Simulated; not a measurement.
**Mg₃AsP: single-point calculation**

System: Mg₃AsP (Pm-3m, 5 atoms in the cell).
Method: DFT PBE, scalar-relativistic, plane waves, PAW, no spin polarisation.

Figures and captions count atoms from 1; the log counts them from 0 in places.

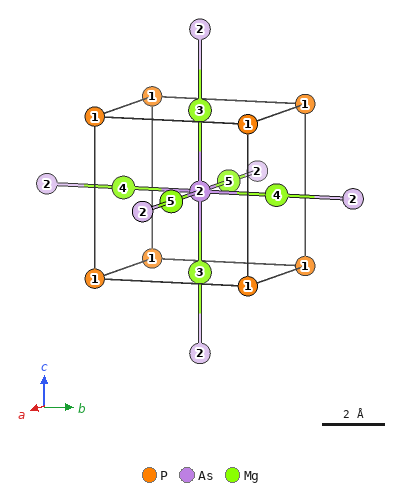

**Figure 1.** The structure as given in the input (ball-and-stick view of the cell of the calculation, seen slightly off an axis; neighbours outside the cell are drawn fainter; atoms are numbered from 1 in the order of the input).

## Input
```yaml
crystal:
  lattice:
    - [5.3218787134, 0.0, 0.0]
    - [0.0, 5.3218787134, 0.0]
    - [0.0, 0.0, 5.3218787134]
  atoms:
    - { symbol: P, position: [0.0, 0.0, 0.0] }
    - { symbol: As, position: [0.5, 0.5, 0.5] }
    - { symbol: Mg, position: [0.5, 0.5, 0.0] }
    - { symbol: Mg, position: [0.5, 0.0, 0.5] }
    - { symbol: Mg, position: [0.0, 0.5, 0.5] }
basis:
  ecutwfc: 420
kpoints:
  mp_grid: { grid: [4, 4, 4] }
hamiltonian:
  xc: pbe
scf:
  occupations: { method: gaussian, width: 0.05 }
output:
  forces: true
  stress: true
  eigenvalues: true
```

Launched with:
```bash
dft run input.yaml --threads 1 --pin off --max-ram 1228MiB --backend cpu --events-out ev --progress --plain --runs-dir out
```

## What the program printed
```
Engine: dft, aarch64-unknown-linux-gnu
Pseudopotentials: kind: paw
Pseudopotential: P, paw, valence charge 5, recommended cutoff 420 eV (normal), P.paw
Pseudopotential: As, paw, valence charge 15, recommended cutoff 420 eV (normal), As.paw
Pseudopotential: Mg, paw, valence charge 10, recommended cutoff 420 eV (normal), Mg.paw
Functional definition: PBE
  parameter kappa = 0.804
  parameter beta = 0.06672455060314922
  exchange = pbe_x(kappa = kappa, mu = beta*pi^2/3)
  correlation = pbe_c(beta = beta)
Crystal: 5 atoms, lattice volume = 150.728 Å³
Basis set: ecut = 420 eV, 2945 PW (Γ), exchange–correlation on 72×72×72 points (8 copies of the dense FFT grid, shifted against one another)
Bands: 30, of which v1, the nominal top of the filled ones, is band 25 counted from 1 (24 counted from 0)
Symmetry: 48 space group operations
Space group: Pm-3m (ITA 221), of the structure as read, at distance tolerance 5.3e-5 Å
k-points: 10 of 64
Non-local potential: P, projectors of the file, l = 0: 2, l = 1: 2, l = 2: 2
Non-local potential: As, projectors of the file, l = 0: 2, l = 1: 2, l = 2: 3, l = 3: 1
Non-local potential: Mg, projectors of the file, l = 0: 3, l = 1: 2, l = 2: 1
PAW form: soft (Blöchl's): semilocal exchange-correlation on the pseudo side does not see the compensation charge
PAW one-centre angular grid: P, 110 points (default); XC on 64 Gauss nodes
PAW one-centre angular grid: As, 590 points (default); XC on 64 Gauss nodes
PAW one-centre angular grid: Mg, 110 points (default); XC on 64 Gauss nodes
Initial density: superposition of atomic densities (neutral atoms: chi_scale 0, normalization atom), corrected by the library's trained network
Initial wavefunctions: pseudopotential atomic-orbital guess
Functional: x = pbe(κ = 0.804, μ = 0.2195149727645171), c = pbe(β = 0.06672455060314922)
SCF iter   1: F=—  HF=-11382.532139 eV  |F-HF|=—  |Δ(HF+E_count)|=         —  Δρ=4.75e-3  dr2=1.63e-1  ethr=1.77e-3  ⟨swp⟩=7.9  Hψ=1474  notcnv=0
preconditioner: auto → Resta (q_TF=auto, 2.270 Å⁻¹)  ε∞=4.7  [insulator: Δε(μ)=0.226 eV  Ē_g=6.282 eV  σ=0.050 eV  W_gap=0.67  n_scr=26 (ndim 8)  ℏωp=12.1 eV  f_vac=0.000  D(μ)=0.97/eV (n_scr^D=0)  ε∞_Penn≈4.7]
SCF iter   2: F=—  HF=-11382.502183 eV  |F-HF|=—  |Δ(HF+E_count)|=   3.00e-2  Δρ=1.27e-3  dr2=4.07e-3  ethr=3.26e-4  ⟨swp⟩=2.9  Hψ=455  notcnv=0  defer=7
preconditioner: auto → Kerker (q_TF=auto, 2.270 Å⁻¹)  [metal: Δε(μ)=0.044 eV  Ē_g=6.262 eV  σ=0.050 eV  W_gap=0.42  n_scr=26 (ndim 8)  ℏωp=12.1 eV  f_vac=0.000  D(μ)=1.72/eV (n_scr^D=6)]
SCF iter   3: F=—  HF=-11382.501465 eV  |F-HF|=—  |Δ(HF+E_count)|=   7.18e-4  Δρ=7.96e-4  dr2=2.71e-3  ethr=8.13e-6  ⟨swp⟩=2.1  Hψ=375  notcnv=0  defer=7
SCF iter   4: F=—  HF=-11382.500979 eV  |F-HF|=—  |Δ(HF+E_count)|=   4.87e-4  Δρ=3.27e-4  dr2=3.68e-4  ethr=5.41e-6  ⟨swp⟩=2.0  Hψ=368  notcnv=0  defer=7
SCF iter   5: F=—  HF=-11382.500893 eV  |F-HF|=—  |Δ(HF+E_count)|=   8.58e-5  Δρ=1.10e-4  dr2=2.96e-5  ethr=7.36e-7  ⟨swp⟩=2.0  Hψ=418  notcnv=0  defer=7
SCF iter   6: F=—  HF=-11382.501085 eV  |F-HF|=—  |Δ(HF+E_count)|=   1.92e-4  Δρ=4.57e-5  dr2=7.90e-6  ethr=5.93e-8  ⟨swp⟩=2.0  Hψ=428  notcnv=0  defer=7
SCF iter   7: F=—  HF=-11382.501085 eV  |F-HF|=—  |Δ(HF+E_count)|=   3.60e-7  Δρ=1.97e-5  dr2=1.91e-6  ethr=1.58e-8  ⟨swp⟩=2.2  Hψ=420  notcnv=0  defer=7
SCF iter   8: F=-11382.501085 eV  HF=-11382.501085 eV  |F-HF|=1.47e-8  |Δ(HF+E_count)|=   7.21e-8  Δρ=4.25e-6  dr2=4.46e-8  ethr=2.00e-10  ⟨swp⟩=8.5  Hψ=1374  notcnv=0
SCF 1 converged in 8 iterations: F = -11382.501085 eV  dr2 = 4.46e-8
  greatest PAW one-centre occupation: 1.000 electrons in one spin orbital (limit 2), on the Mg atom at site 4 (counted from 0), in its partial waves of l = 0
```

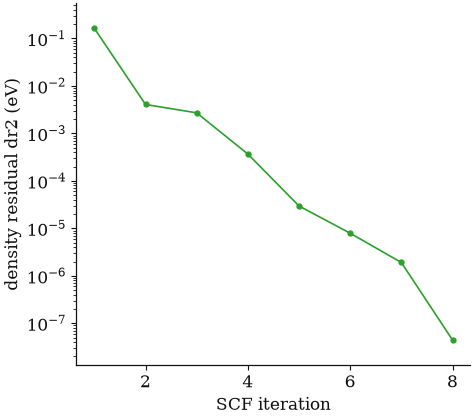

**Figure 2.** Convergence of the self-consistent field: density residual dr2 against the SCF iteration. The residual falls at every step.

```
SCF converged after 8 iterations
Free energy (F): -11382.501085 eV
Harris-Foulkes:  -11382.501085 eV  (|F-HF|=1.47e-8)
Internal energy: -11382.498838 eV  (E = F + TS)
E sigma→0 (E₀):  -11382.499962 eV
Entropy (-TS):   -0.002247 eV (-0.449 meV/atom)
Fermi energy:    3.864024 eV
--- Per-component energies (eV) ---
  E_band       = -1480.113329
  E_kinetic    = 387.913877
  E_local      = -8219.942973  (includes V_loc(G=0)·N_el)
  E_nonlocal   = -351.563871
  E_hartree    = 3405.734101
  E_xc         = -220.603975
  E_vxc        = -242.866013  (∫ρ·V_xc dr)
  E_paw        = -3284.047365  (= ΣΔE_a)
  E_vpaw       = 134.870127  (= ΣTr[D̂ρ^β])
  E_aug_tail   = 0.000007  (compensation charges beyond the density's cutoff)
  E_ewald      = -3099.988639
  E_smearing   = -0.002247  (= −TS)
  E_closure    = -0.000000  (closes the sum)
  Σ components = -11382.501085   (vs F -11382.501085, Δ=0.00e0)
--- Forces (eV/Å), atoms counted from 1 ---
  atom   1  P     -0.00000000     0.00000000     0.00000000
  atom   2  As     0.00000000    -0.00000000     0.00000000
  atom   3  Mg     0.00000000    -0.00000000     0.00000000
  atom   4  Mg     0.00000000    -0.00000000     0.00000000
  atom   5  Mg     0.00000000    -0.00000000    -0.00000000
  max |Σ_I F_I| component: 1.10e-28 eV/Å
--- Stress (GPa, compression-positive) ---
       -7.179014       0.000000       0.000000
        0.000000      -7.179014       0.000000
        0.000000       0.000000      -7.179014
  P = ⅓ Tr σ = -7.1790 GPa (-71.790 kbar)
--- Band table (eV; the first three rows and the last of 10) ---
  k-point 0: bands = ["-73.3678", "-73.3676", "-73.3676", "-40.1388", "-40.1388", "-40.1388", "-40.1385", "-40.1385", "-40.1385", "-40.0877", "-40.0877", "-40.0877", "-31.4799", "-31.4799", "-31.4650", "-31.4650", "-31.4650", "-7.3755", "-4.2392", "0.6826", "0.6826", "0.6826", "3.0129", "3.8608", "3.8608", "3.8608", "3.9608", "3.9608", "8.4384", "8.4384"]
  k-point 1: bands = ["-73.3677", "-73.3676", "-73.3676", "-40.1388", "-40.1387", "-40.1387", "-40.1385", "-40.1385", "-40.1385", "-40.0878", "-40.0877", "-40.0877", "-31.4799", "-31.4796", "-31.4650", "-31.4650", "-31.4650", "-7.3202", "-4.2541", "0.1454", "0.7842", "0.7842", "2.1822", "3.6671", "3.6671", "4.2085", "4.9180", "5.3265", "7.2930", "7.5697"]
  k-point 2: bands = ["-73.3677", "-73.3676", "-73.3676", "-40.1388", "-40.1386", "-40.1386", "-40.1386", "-40.1386", "-40.1385", "-40.0880", "-40.0877", "-40.0877", "-31.4799", "-31.4793", "-31.4650", "-31.4650", "-31.4650", "-7.2620", "-4.2759", "-0.2094", "0.9010", "0.9010", "1.7000", "3.4434", "3.4434", "4.5929", "6.2626", "6.3160", "6.4411", "7.5485"]
  k-point 9: bands = ["-73.3676", "-73.3676", "-73.3676", "-40.1396", "-40.1396", "-40.1396", "-40.1376", "-40.1376", "-40.1376", "-40.0905", "-40.0867", "-40.0867", "-31.4790", "-31.4790", "-31.4650", "-31.4650", "-31.4650", "-7.0817", "-4.0906", "-0.1436", "-0.1436", "-0.1436", "2.2532", "2.2532", "2.2532", "7.3388", "7.3388", "7.3388", "7.3509", "7.3509"]
```

## Results in brief

```json
{"quantity": "outcome", "value": "converged"}
{"quantity": "space group (tolerance 0.01 Å)", "value": "Pm-3m (221)"}
{"quantity": "electrons treated", "value": "50"}
{"quantity": "free energy", "value": "−11382.5011 eV"}
{"quantity": "Fermi energy", "value": "3.864 eV"}
{"quantity": "gap on the k-point mesh", "value": "none (metallic)"}
{"quantity": "pressure", "value": "−7.18 GPa"}
{"quantity": "largest force (length of the vector)", "value": "under 0.001 eV/Å"}
{"quantity": "hardware", "value": "1 thread of an Arm (aarch64) CPU, shared host"}
{"quantity": "wall time", "value": "5.6 s"}
{"quantity": "peak memory", "value": "0.41 GiB"}
```

The cell is under a tension of 7.2 GPa at this level, so it is not at its equilibrium volume.
